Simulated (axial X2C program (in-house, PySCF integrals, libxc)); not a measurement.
**Relativistic diatomic calculation for IS⁻**

System: IS⁻, single determinant with Ω = 2 (not the lowest found).
Method: PBE0, two-component X2C with atomic mean-field Coulomb and Gaunt terms, I dyall-acv3z, S dyall-av3z (cores contracted) (axial X2C program (in-house, PySCF integrals, libxc)).

**Input file**
```
{"zs": [53, 16], "q": -1, "bas": ["dyall-acv3z", "dyall-av3z"], "levels": ["PBE0", "HF", "PBE50"], "cc": true, "r0": 2.36, "thr": -2.0, "nmax": 90, "npts": 10, "nst": 2, "ntry": 6}
```

The line is the task of a batch: nuclear charges, charge, bases, the levels to run, a first guess of the distance and further settings. This report covers PBE0 with spin-orbit coupling. The log is that of the reference distance 2.413 Å.

The run was one of a batch that the task file lists, launched with:
```bash
python <driver script> task.json out
```

**Log**
```
two-component X2C + atomic mean field  PBE0
basis functions 202  fitting functions 1005  grid points 5081
iter        total energy     max residual
   1      -7508.028427281     7.51e+00
   2      -7511.431382819     4.31e-02
   3      -7511.370711960     6.55e-02
   4      -7511.492453296     7.04e-03
   5      -7511.493565982     4.22e-03
   6      -7511.494146338     6.46e-04
   7      -7511.494153554     3.24e-04
   8      -7511.494156892     6.23e-05
   9      -7511.494157148     2.67e-05
  10      -7511.494157182     4.06e-06
  11      -7511.494157185     3.82e-06
  12      -7511.494157185     8.09e-07
converged
one-electron -10682.46387416  Coulomb 3198.04921510  exact exchange -51.37297817  xc functional -157.28709020  nuclear repulsion 185.96861785  atomic mean-field constant -4.38804761
```

**The points of the curve**

| R (Å) | E (hartree) | dipole (D; origin at the first atom, positive when the second is positive) | highest filled (eV) | lowest empty (eV) |
| --- | --- | --- | --- | --- |
| 2.099 | −7511.434527 | −3.08 | 1.50 | 0.56 |
| 2.196 | −7511.459407 | −3.94 | 1.38 | 0.86 |
| 2.268 | −7511.473677 | −4.59 | 1.22 | 1.02 |
| 2.341 | −7511.485106 | −5.08 | 1.01 | 1.12 |
| 2.413 | −7511.494157 | −5.39 | 0.76 | 1.17 |
| 2.498 | −7511.502193 | −5.62 | 0.45 | 1.17 |
| 2.582 | −7511.507943 | −5.75 | 0.14 | 1.14 |
| 2.691 | −7511.512702 | −5.85 | −0.25 | 1.07 |
| 2.823 | −7511.515519 | −5.91 | −0.67 | 0.97 |

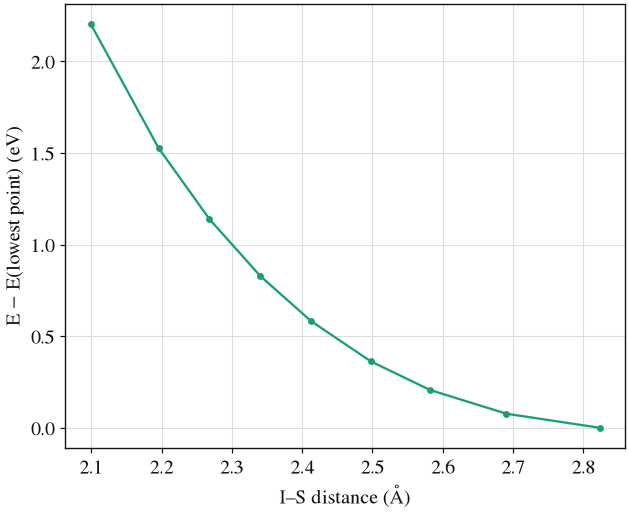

Figure 1. Energy at 9 bond lengths, for one set of occupations held fixed; the line joins the points. The lowest point is at 2.82 Å, the end of the range, so no minimum is bracketed. The lowest point lies 0.85 eV below I⁻ + S.

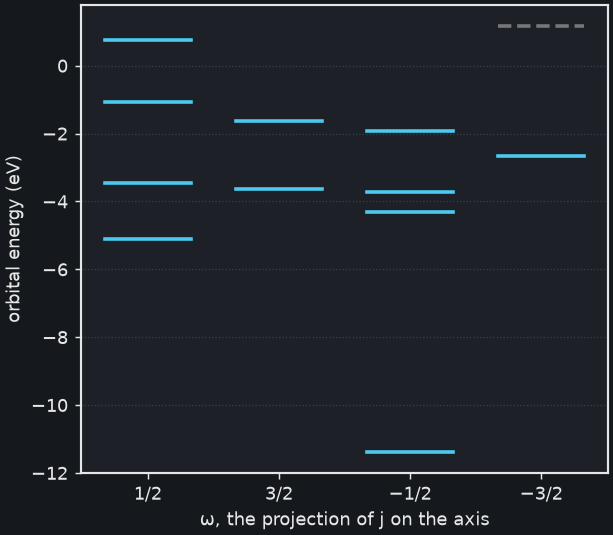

Figure 2. Orbital energies near the frontier at 2.41 Å, filled (solid) and empty (dashed). The highest filled spinor (1/2; 38 % I p, 32 % S p) lies at 0.76 eV, the lowest empty one (−3/2; 66 % S p, 18 % I p) at 1.17 eV. A filled level above zero is held only by the finite basis .

**Key numbers**

- outcome: converged; a filled level lies above zero
- hardware: 1 thread of Arm Neoverse V2, 24 GiB of memory available, shared host
- wall time: 7.4 s

**Notes**

The highest filled level (PBE0, up to 1.50 eV) lies above zero. That is common for anions, where the functional's self-interaction leaves the outer electrons unbound; only the finite basis holds them, so such levels depend on it. To bear in mind: 9 of the 10 points asked for were kept; at some distances an empty level lies below a filled one, since the occupations are held fixed.
